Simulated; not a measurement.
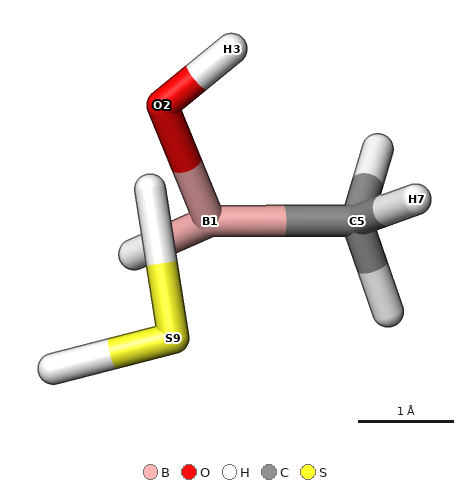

The starting structure (stick view, seen at a tilt; atoms are numbered from 1 in the order of the input).

## Molecular dynamics of CH₇BOS (part 1 of 3)

- system: CH₇BOS
- method: RKS BHLYP-D4/6-31G*

It belongs to a series of runs on one base structure; here: dynamics from the highest image of the converged band. Figures and captions count atoms from 1; the log counts them from 0 in places.

## The input
```yaml
crystal:
  periodic: [false, false, false]
  atoms:
    - { symbol: B, position_ang: [-0.057545, 0.254757, 0.219177] }
    - { symbol: O, position_ang: [-0.187942, -0.16533, 1.682009] }
    - { symbol: H, position_ang: [-1.054395, -0.543328, 1.855937] }
    - { symbol: H, position_ang: [1.04256, 0.073478, -0.183752] }
    - { symbol: C, position_ang: [-1.322015, -0.05546, -0.669671] }
    - { symbol: H, position_ang: [-1.403901, -1.1312, -0.83651] }
    - { symbol: H, position_ang: [-2.261211, 0.275746, -0.223238] }
    - { symbol: H, position_ang: [-1.246884, 0.410953, -1.64849] }
    - { symbol: S, position_ang: [-0.093755, 2.32228, 0.831067] }
    - { symbol: H, position_ang: [1.222431, 2.477891, 0.99636] }
    - { symbol: H, position_ang: [-0.219645, 1.108515, 1.837113] }
basis:
  gaussian: { orbitals: "6-31G*" }
hamiltonian:
  xc: { name: BHLYP }
  dispersion: d4
md:
  timestep: 0.5
  n_steps: 200
  ensemble: nve
  temperature: 300.0
  initial_velocities: maxwell_boltzmann
  seed: 2854
```

Command:
```bash
dft run input.yaml --threads 1 --pin off --max-ram 2048MiB --backend cpu --events-out ev --progress --plain --runs-dir out
```

## The program's output
```
Engine: dft, aarch64-unknown-linux-gnu
Functional definition: BHLYP
  parameter a = 0.5
  exchange = (1 - a)*b88_x + a*exact_x
  correlation = lyp_c
883 factors; integrals over basis functions are off by at most 7.4e-4 eV
mean field evaluation 1: about -14702.8387 eV, gradient 4.4e1 eV
mean field evaluation 2: about -14703.5493 eV, gradient 4.2e1 eV
mean field evaluation 4: about -14706.7887 eV, gradient 1.5e0 eV
mean field evaluation 8: about -14706.8324 eV, gradient 9.0e-2 eV
mean field evaluation 16: about -14706.8325 eV, gradient 5.0e-5 eV
mean field -14706.83246363 eV, -540.4661243892 hartree, gradient 5.0e-5 eV, S^2 0.000000; 0 other end points of the search recorded, 0 dependent functions left out
the calculation of the forces begins
reference -14706.83261282 eV, -540.4661298718 hartree; 21, 21 occupied and 57, 57 virtual orbitals, 883 factors
md step     0: t =     0.00 fs  T =   300.0 K  F+E_penalty+E_count = -14707.06437607 eV  E_kin = 0.349002 eV  conserved = -14706.71537408 eV  (26 SCF iters)
these checks for a lower state are left out or cut short: starts, cluster_reference, orbital_swaps, neighbouring_geometries, increment
883 factors; integrals over basis functions are off by at most 7.3e-4 eV
mean field -14706.82072057 eV, -540.4656928398 hartree, gradient 9.2e-6 eV, S^2 0.000000; 0 other end points of the search recorded, 0 dependent functions left out
the calculation of the forces begins
reference -14706.82086974 eV, -540.4656983216 hartree; 21, 21 occupied and 57, 57 virtual orbitals, 883 factors
md step     1: t =     0.50 fs  T =   290.1 K  F+E_penalty+E_count = -14707.05255449 eV  E_kin = 0.337446 eV  conserved = -14706.71510849 eV  (31 SCF iters, 3 dispersion substeps)
[... from here on the SCF iterations and repeated set-up lines of each step are left out, up to the last step ...]
md step     2: t =     1.00 fs  T =   264.3 K  F+E_penalty+E_count = -14707.02204354 eV  E_kin = 0.307496 eV  conserved = -14706.71454715 eV  (31 SCF iters, 3 dispersion substeps)
md step     3: t =     1.50 fs  T =   230.0 K  F+E_penalty+E_count = -14706.98147051 eV  E_kin = 0.267596 eV  conserved = -14706.71387425 eV  (31 SCF iters, 3 dispersion substeps)
md step     4: t =     2.00 fs  T =   196.0 K  F+E_penalty+E_count = -14706.94131941 eV  E_kin = 0.228039 eV  conserved = -14706.71328059 eV  (25 SCF iters, 3 dispersion substeps)
md step     5: t =     2.50 fs  T =   170.2 K  F+E_penalty+E_count = -14706.91090804 eV  E_kin = 0.197992 eV  conserved = -14706.71291559 eV  (25 SCF iters, 3 dispersion substeps)
md step     6: t =     3.00 fs  T =   157.4 K  F+E_penalty+E_count = -14706.89600038 eV  E_kin = 0.183146 eV  conserved = -14706.71285470 eV  (25 SCF iters, 3 dispersion substeps)
md step     7: t =     3.50 fs  T =   158.6 K  F+E_penalty+E_count = -14706.89759191 eV  E_kin = 0.184504 eV  conserved = -14706.71308776 eV  (25 SCF iters, 3 dispersion substeps)
md step     8: t =     4.00 fs  T =   170.6 K  F+E_penalty+E_count = -14706.91204741 eV  E_kin = 0.198514 eV  conserved = -14706.71353355 eV  (24 SCF iters, 3 dispersion substeps)
md step     9: t =     4.50 fs  T =   187.7 K  F+E_penalty+E_count = -14706.93238175 eV  E_kin = 0.218315 eV  conserved = -14706.71406703 eV  (25 SCF iters, 3 dispersion substeps)
md step    10: t =     5.00 fs  T =   202.6 K  F+E_penalty+E_count = -14706.95025784 eV  E_kin = 0.235711 eV  conserved = -14706.71454688 eV  (31 SCF iters, 3 dispersion substeps)
md step    11: t =     5.50 fs  T =   209.3 K  F+E_penalty+E_count = -14706.95826571 eV  E_kin = 0.243431 eV  conserved = -14706.71483510 eV  (32 SCF iters, 3 dispersion substeps)
md step    12: t =     6.00 fs  T =   204.0 K  F+E_penalty+E_count = -14706.95211802 eV  E_kin = 0.237296 eV  conserved = -14706.71482217 eV  (31 SCF iters, 3 dispersion substeps)
md step    13: t =     6.50 fs  T =   187.3 K  F+E_penalty+E_count = -14706.93231606 eV  E_kin = 0.217844 eV  conserved = -14706.71447184 eV  (32 SCF iters, 3 dispersion substeps)
md step    14: t =     7.00 fs  T =   163.9 K  F+E_penalty+E_count = -14706.90459930 eV  E_kin = 0.190727 eV  conserved = -14706.71387199 eV  (32 SCF iters, 3 dispersion substeps)
md step    15: t =     7.50 fs  T =   142.0 K  F+E_penalty+E_count = -14706.87845736 eV  E_kin = 0.165213 eV  conserved = -14706.71324442 eV  (25 SCF iters, 3 dispersion substeps)
md step    16: t =     8.00 fs  T =   129.6 K  F+E_penalty+E_count = -14706.86365262 eV  E_kin = 0.150788 eV  conserved = -14706.71286470 eV  (24 SCF iters, 3 dispersion substeps)
md step    17: t =     8.50 fs  T =   131.6 K  F+E_penalty+E_count = -14706.86603695 eV  E_kin = 0.153128 eV  conserved = -14706.71290851 eV  (25 SCF iters, 3 dispersion substeps)
md step    18: t =     9.00 fs  T =   147.5 K  F+E_penalty+E_count = -14706.88491428 eV  E_kin = 0.171572 eV  conserved = -14706.71334249 eV  (26 SCF iters, 3 dispersion substeps)
md step    19: t =     9.50 fs  T =   171.6 K  F+E_penalty+E_count = -14706.91353182 eV  E_kin = 0.199577 eV  conserved = -14706.71395455 eV  (25 SCF iters, 3 dispersion substeps)
md step    20: t =    10.00 fs  T =   195.8 K  F+E_penalty+E_count = -14706.94226292 eV  E_kin = 0.227769 eV  conserved = -14706.71449361 eV  (32 SCF iters, 3 dispersion substeps)
md step    21: t =    10.50 fs  T =   212.9 K  F+E_penalty+E_count = -14706.96245855 eV  E_kin = 0.247663 eV  conserved = -14706.71479528 eV  (32 SCF iters, 3 dispersion substeps)
md step    22: t =    11.00 fs  T =   218.6 K  F+E_penalty+E_count = -14706.96907065 eV  E_kin = 0.254250 eV  conserved = -14706.71482029 eV  (31 SCF iters, 3 dispersion substeps)
md step    23: t =    11.50 fs  T =   212.1 K  F+E_penalty+E_count = -14706.96139760 eV  E_kin = 0.246779 eV  conserved = -14706.71461909 eV  (32 SCF iters, 3 dispersion substeps)
md step    24: t =    12.00 fs  T =   196.1 K  F+E_penalty+E_count = -14706.94239129 eV  E_kin = 0.228110 eV  conserved = -14706.71428168 eV  (32 SCF iters, 3 dispersion substeps)
md step    25: t =    12.50 fs  T =   174.8 K  F+E_penalty+E_count = -14706.91728012 eV  E_kin = 0.203380 eV  conserved = -14706.71390039 eV  (24 SCF iters, 3 dispersion substeps)
md step    26: t =    13.00 fs  T =   153.5 K  F+E_penalty+E_count = -14706.89208546 eV  E_kin = 0.178531 eV  conserved = -14706.71355491 eV  (25 SCF iters, 3 dispersion substeps)
md step    27: t =    13.50 fs  T =   136.7 K  F+E_penalty+E_count = -14706.87230579 eV  E_kin = 0.158996 eV  conserved = -14706.71330936 eV  (25 SCF iters, 3 dispersion substeps)
md step    28: t =    14.00 fs  T =   127.8 K  F+E_penalty+E_count = -14706.86184604 eV  E_kin = 0.148632 eV  conserved = -14706.71321427 eV  (25 SCF iters, 3 dispersion substeps)
md step    29: t =    14.50 fs  T =   128.0 K  F+E_penalty+E_count = -14706.86220560 eV  E_kin = 0.148906 eV  conserved = -14706.71329950 eV  (24 SCF iters, 3 dispersion substeps)
md step    30: t =    15.00 fs  T =   136.2 K  F+E_penalty+E_count = -14706.87203271 eV  E_kin = 0.158474 eV  conserved = -14706.71355881 eV  (24 SCF iters, 3 dispersion substeps)
md step    31: t =    15.50 fs  T =   149.0 K  F+E_penalty+E_count = -14706.88728803 eV  E_kin = 0.173358 eV  conserved = -14706.71392984 eV  (26 SCF iters, 3 dispersion substeps)
md step    32: t =    16.00 fs  T =   161.6 K  F+E_penalty+E_count = -14706.90229373 eV  E_kin = 0.188005 eV  conserved = -14706.71428855 eV  (26 SCF iters, 3 dispersion substeps)
md step    33: t =    16.50 fs  T =   169.5 K  F+E_penalty+E_count = -14706.91170014 eV  E_kin = 0.197222 eV  conserved = -14706.71447770 eV  (33 SCF iters, 3 dispersion substeps)
md step    34: t =    17.00 fs  T =   170.6 K  F+E_penalty+E_count = -14706.91288549 eV  E_kin = 0.198510 eV  conserved = -14706.71437551 eV  (33 SCF iters, 3 dispersion substeps)
md step    35: t =    17.50 fs  T =   166.6 K  F+E_penalty+E_count = -14706.90773728 eV  E_kin = 0.193759 eV  conserved = -14706.71397840 eV  (33 SCF iters, 3 dispersion substeps)
md step    36: t =    18.00 fs  T =   162.6 K  F+E_penalty+E_count = -14706.90259958 eV  E_kin = 0.189159 eV  conserved = -14706.71344023 eV  (33 SCF iters, 3 dispersion substeps)
md step    37: t =    18.50 fs  T =   165.8 K  F+E_penalty+E_count = -14706.90586154 eV  E_kin = 0.192847 eV  conserved = -14706.71301451 eV  (26 SCF iters, 3 dispersion substeps)
md step    38: t =    19.00 fs  T =   181.6 K  F+E_penalty+E_count = -14706.92413695 eV  E_kin = 0.211233 eV  conserved = -14706.71290346 eV  (33 SCF iters, 3 dispersion substeps)
md step    39: t =    19.50 fs  T =   211.6 K  F+E_penalty+E_count = -14706.95925318 eV  E_kin = 0.246124 eV  conserved = -14706.71312879 eV  (32 SCF iters, 3 dispersion substeps)
md step    40: t =    20.00 fs  T =   253.1 K  F+E_penalty+E_count = -14707.00792936 eV  E_kin = 0.294392 eV  conserved = -14706.71353744 eV  (32 SCF iters, 3 dispersion substeps)
md step    41: t =    20.50 fs  T =   301.0 K  F+E_penalty+E_count = -14707.06406470 eV  E_kin = 0.350126 eV  conserved = -14706.71393917 eV  (31 SCF iters, 3 dispersion substeps)
md step    42: t =    21.00 fs  T =   350.2 K  F+E_penalty+E_count = -14707.12166769 eV  E_kin = 0.407417 eV  conserved = -14706.71425081 eV  (31 SCF iters, 3 dispersion substeps)
md step    43: t =    21.50 fs  T =   396.9 K  F+E_penalty+E_count = -14707.17629240 eV  E_kin = 0.461750 eV  conserved = -14706.71454206 eV  (30 SCF iters, 3 dispersion substeps)
md step    44: t =    22.00 fs  T =   437.8 K  F+E_penalty+E_count = -14707.22426274 eV  E_kin = 0.509303 eV  conserved = -14706.71495978 eV  (31 SCF iters, 3 dispersion substeps)
md step    45: t =    22.50 fs  T =   468.6 K  F+E_penalty+E_count = -14707.26074630 eV  E_kin = 0.545170 eV  conserved = -14706.71557583 eV  (30 SCF iters, 3 dispersion substeps)
md step    46: t =    23.00 fs  T =   483.7 K  F+E_penalty+E_count = -14707.27890811 eV  E_kin = 0.562686 eV  conserved = -14706.71622221 eV  (30 SCF iters, 3 dispersion substeps)
md step    47: t =    23.50 fs  T =   478.0 K  F+E_penalty+E_count = -14707.27248959 eV  E_kin = 0.556064 eV  conserved = -14706.71642553 eV  (30 SCF iters, 3 dispersion substeps)
md step    48: t =    24.00 fs  T =   452.9 K  F+E_penalty+E_count = -14707.24251251 eV  E_kin = 0.526883 eV  conserved = -14706.71562923 eV  (31 SCF iters, 3 dispersion substeps)
md step    49: t =    24.50 fs  T =   421.9 K  F+E_penalty+E_count = -14707.20455896 eV  E_kin = 0.490772 eV  conserved = -14706.71378708 eV  (31 SCF iters, 3 dispersion substeps)
md step    50: t =    25.00 fs  T =   409.4 K  F+E_penalty+E_count = -14707.18819979 eV  E_kin = 0.476321 eV  conserved = -14706.71187898 eV  (30 SCF iters, 3 dispersion substeps)
md step    51: t =    25.50 fs  T =   439.0 K  F+E_penalty+E_count = -14707.22213268 eV  E_kin = 0.510700 eV  conserved = -14706.71143299 eV  (30 SCF iters, 3 dispersion substeps)
md step    52: t =    26.00 fs  T =   515.4 K  F+E_penalty+E_count = -14707.31263427 eV  E_kin = 0.599582 eV  conserved = -14706.71305230 eV  (30 SCF iters, 3 dispersion substeps)
md step    53: t =    26.50 fs  T =   618.7 K  F+E_penalty+E_count = -14707.43546693 eV  E_kin = 0.719770 eV  conserved = -14706.71569652 eV  (31 SCF iters, 3 dispersion substeps)
md step    54: t =    27.00 fs  T =   716.0 K  F+E_penalty+E_count = -14707.55066575 eV  E_kin = 0.832924 eV  conserved = -14706.71774147 eV  (27 SCF iters, 3 dispersion substeps)
md step    55: t =    27.50 fs  T =   780.2 K  F+E_penalty+E_count = -14707.62602139 eV  E_kin = 0.907681 eV  conserved = -14706.71834050 eV  (31 SCF iters, 3 dispersion substeps)
md step    56: t =    28.00 fs  T =   801.6 K  F+E_penalty+E_count = -14707.65025281 eV  E_kin = 0.932587 eV  conserved = -14706.71766621 eV  (31 SCF iters, 3 dispersion substeps)
md step    57: t =    28.50 fs  T =   786.6 K  F+E_penalty+E_count = -14707.63145086 eV  E_kin = 0.915075 eV  conserved = -14706.71637594 eV  (31 SCF iters, 3 dispersion substeps)
md step    58: t =    29.00 fs  T =   750.1 K  F+E_penalty+E_count = -14707.58774459 eV  E_kin = 0.872633 eV  conserved = -14706.71511158 eV  (30 SCF iters, 3 dispersion substeps)
md step    59: t =    29.50 fs  T =   707.8 K  F+E_penalty+E_count = -14707.53763198 eV  E_kin = 0.823371 eV  conserved = -14706.71426105 eV  (31 SCF iters, 3 dispersion substeps)
md step    60: t =    30.00 fs  T =   670.5 K  F+E_penalty+E_count = -14707.49388740 eV  E_kin = 0.779987 eV  conserved = -14706.71390040 eV  (31 SCF iters, 3 dispersion substeps)
md step    61: t =    30.50 fs  T =   643.2 K  F+E_penalty+E_count = -14707.46214568 eV  E_kin = 0.748287 eV  conserved = -14706.71385853 eV  (32 SCF iters, 3 dispersion substeps)
md step    62: t =    31.00 fs  T =   627.0 K  F+E_penalty+E_count = -14707.44324884 eV  E_kin = 0.729372 eV  conserved = -14706.71387701 eV  (32 SCF iters, 3 dispersion substeps)
md step    63: t =    31.50 fs  T =   621.7 K  F+E_penalty+E_count = -14707.43699018 eV  E_kin = 0.723211 eV  conserved = -14706.71377954 eV  (32 SCF iters, 3 dispersion substeps)
md step    64: t =    32.00 fs  T =   628.5 K  F+E_penalty+E_count = -14707.44475201 eV  E_kin = 0.731200 eV  conserved = -14706.71355178 eV  (32 SCF iters, 3 dispersion substeps)
md step    65: t =    32.50 fs  T =   650.2 K  F+E_penalty+E_count = -14707.46976293 eV  E_kin = 0.756443 eV  conserved = -14706.71332009 eV  (32 SCF iters, 3 dispersion substeps)
md step    66: t =    33.00 fs  T =   689.4 K  F+E_penalty+E_count = -14707.51524884 eV  E_kin = 0.801982 eV  conserved = -14706.71326715 eV  (32 SCF iters, 3 dispersion substeps)
md step    67: t =    33.50 fs  T =   746.3 K  F+E_penalty+E_count = -14707.58171043 eV  E_kin = 0.868165 eV  conserved = -14706.71354572 eV  (32 SCF iters, 3 dispersion substeps)
md step    68: t =    34.00 fs  T =   817.0 K  F+E_penalty+E_count = -14707.66463267 eV  E_kin = 0.950405 eV  conserved = -14706.71422802 eV  (32 SCF iters, 3 dispersion substeps)
md step    69: t =    34.50 fs  T =   892.4 K  F+E_penalty+E_count = -14707.75347377 eV  E_kin = 1.038196 eV  conserved = -14706.71527754 eV  (31 SCF iters, 3 dispersion substeps)
md step    70: t =    35.00 fs  T =   959.2 K  F+E_penalty+E_count = -14707.83240158 eV  E_kin = 1.115884 eV  conserved = -14706.71651778 eV  (31 SCF iters, 3 dispersion substeps)
md step    71: t =    35.50 fs  T =  1002.0 K  F+E_penalty+E_count = -14707.88324829 eV  E_kin = 1.165665 eV  conserved = -14706.71758321 eV  (31 SCF iters, 3 dispersion substeps)
md step    72: t =    36.00 fs  T =  1008.6 K  F+E_penalty+E_count = -14707.89128724 eV  E_kin = 1.173371 eV  conserved = -14706.71791669 eV  (27 SCF iters, 3 dispersion substeps)
md step    73: t =    36.50 fs  T =   976.9 K  F+E_penalty+E_count = -14707.85350273 eV  E_kin = 1.136504 eV  conserved = -14706.71699872 eV  (30 SCF iters, 3 dispersion substeps)
md step    74: t =    37.00 fs  T =   920.4 K  F+E_penalty+E_count = -14707.78565456 eV  E_kin = 1.070773 eV  conserved = -14706.71488206 eV  (31 SCF iters, 3 dispersion substeps)
md step    75: t =    37.50 fs  T =   866.4 K  F+E_penalty+E_count = -14707.72050974 eV  E_kin = 1.007897 eV  conserved = -14706.71261259 eV  (30 SCF iters, 3 dispersion substeps)
md step    76: t =    38.00 fs  T =   842.8 K  F+E_penalty+E_count = -14707.69218095 eV  E_kin = 0.980505 eV  conserved = -14706.71167629 eV  (31 SCF iters, 3 dispersion substeps)
md step    77: t =    38.50 fs  T =   861.6 K  F+E_penalty+E_count = -14707.71499360 eV  E_kin = 1.002373 eV  conserved = -14706.71262068 eV  (31 SCF iters, 3 dispersion substeps)
md step    78: t =    39.00 fs  T =   912.1 K  F+E_penalty+E_count = -14707.77565914 eV  E_kin = 1.061131 eV  conserved = -14706.71452793 eV  (30 SCF iters, 3 dispersion substeps)
md step    79: t =    39.50 fs  T =   971.1 K  F+E_penalty+E_count = -14707.84576571 eV  E_kin = 1.129672 eV  conserved = -14706.71609345 eV  (31 SCF iters, 3 dispersion substeps)
md step    80: t =    40.00 fs  T =  1017.4 K  F+E_penalty+E_count = -14707.90036571 eV  E_kin = 1.183594 eV  conserved = -14706.71677127 eV  (31 SCF iters, 3 dispersion substeps)
md step    81: t =    40.50 fs  T =  1040.1 K  F+E_penalty+E_count = -14707.92674960 eV  E_kin = 1.209973 eV  conserved = -14706.71677620 eV  (30 SCF iters, 3 dispersion substeps)
md step    82: t =    41.00 fs  T =  1036.6 K  F+E_penalty+E_count = -14707.92241044 eV  E_kin = 1.205934 eV  conserved = -14706.71647625 eV  (30 SCF iters, 3 dispersion substeps)
md step    83: t =    41.50 fs  T =  1009.3 K  F+E_penalty+E_count = -14707.89017100 eV  E_kin = 1.174138 eV  conserved = -14706.71603343 eV  (31 SCF iters, 3 dispersion substeps)
md step    84: t =    42.00 fs  T =   963.0 K  F+E_penalty+E_count = -14707.83577678 eV  E_kin = 1.120337 eV  conserved = -14706.71543998 eV  (31 SCF iters, 3 dispersion substeps)
md step    85: t =    42.50 fs  T =   905.3 K  F+E_penalty+E_count = -14707.76779995 eV  E_kin = 1.053114 eV  conserved = -14706.71468596 eV  (31 SCF iters, 3 dispersion substeps)
md step    86: t =    43.00 fs  T =   845.6 K  F+E_penalty+E_count = -14707.69759726 eV  E_kin = 0.983749 eV  conserved = -14706.71384828 eV  (32 SCF iters, 3 dispersion substeps)
md step    87: t =    43.50 fs  T =   795.1 K  F+E_penalty+E_count = -14707.63800818 eV  E_kin = 0.924934 eV  conserved = -14706.71307426 eV  (32 SCF iters, 3 dispersion substeps)
```

Time and hardware: the BHLYP-D4/6-31G* dynamics run behind this (11 atoms in its input) needed 13 min of wall time on one thread of Arm Neoverse V1, with a peak memory of 0.15 GiB. The host was shared, so the time is rough. The program was a development build.
